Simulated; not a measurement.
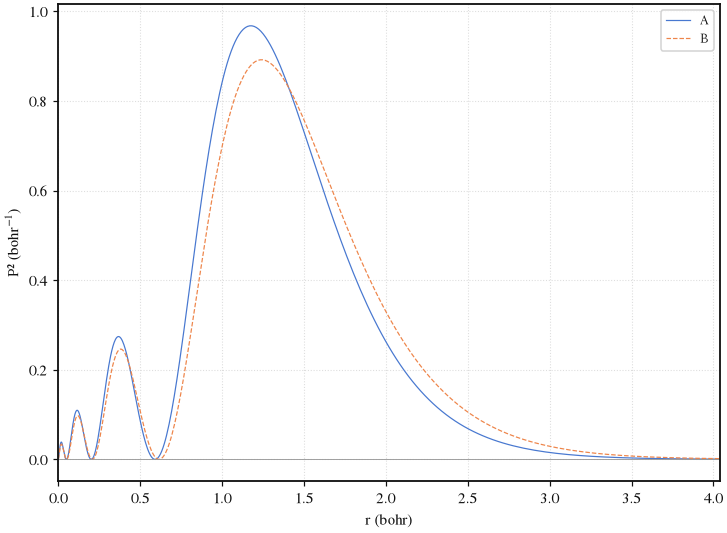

Two nuclei with the same 37 electrons, [Kr] 5s1 (high spin), were computed: Rb; Sr⁺. Computed with the in-house radial solver: scalar-relativistic Kohn-Sham, LB94 model potential, spin-polarised, spherical densities, finite nucleus.

The plot shows P² of the 4s down orbital in both runs (large components where relativistic).

Q: Assign A and B.

Answer: A is Sr⁺ (⟨r⟩ = 1.35 bohr, eigenvalue −53.2 eV); B is Rb (⟨r⟩ = 1.44 bohr, eigenvalue −37.0 eV). The larger nuclear charge pulls the orbital in.

Timing: of two timed runs behind this, the shorter took 7.5 s of wall time and the longer 19 s, on one thread (processor not recorded).
